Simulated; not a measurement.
# Simulated scanning tunnelling microscopy of three layers of bismuthene

Constant-current images of three layers of bismuthene, simulated with LDA, 18 × 18 k-points in the plane, at a sample bias of −1 V and +1 V. Heights count from the topmost atom.

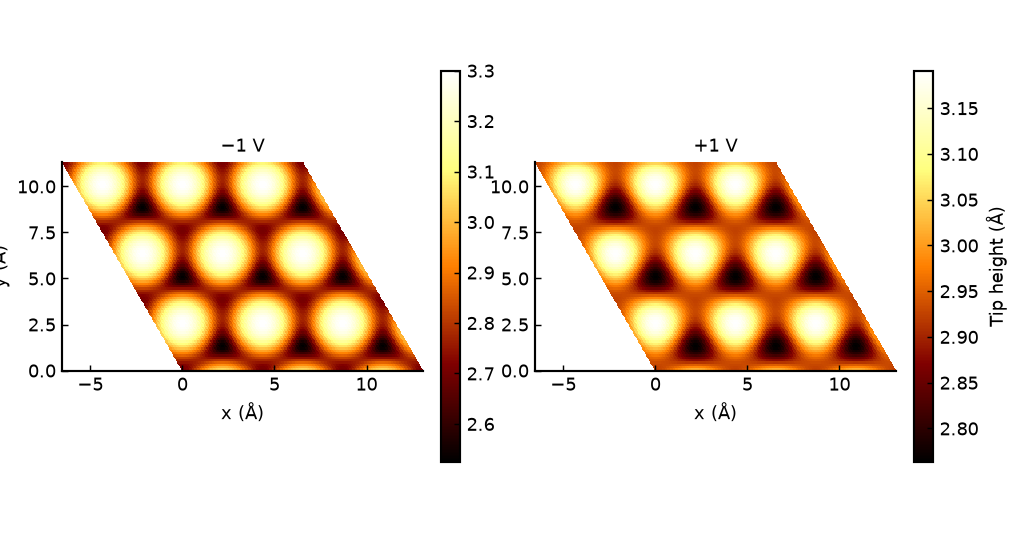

At −1 V, where electrons tunnel out of filled states of the sample, the tip stands highest over a Bi atom of the outermost layer, and its height varies by 0.78 Å. At +1 V, where electrons tunnel into empty states of the sample, the tip stands highest over a Bi atom of the outermost layer, and its height varies by 0.43 Å. Both polarities show the maximum at the same kind of site. The images rest on the density of states at the tip's centre (Tersoff–Hamann), without a real tip's shape or forces. The sheet is a model: the run doesn't tell whether it can be made.

The run (SCF and DOS, LDA, Bi, 6 atoms, k-mesh 18×18×1, cutoff 420 eV) took 1.9 min on 2 threads of AMD EPYC 7R43 (Zen 3), shared host.
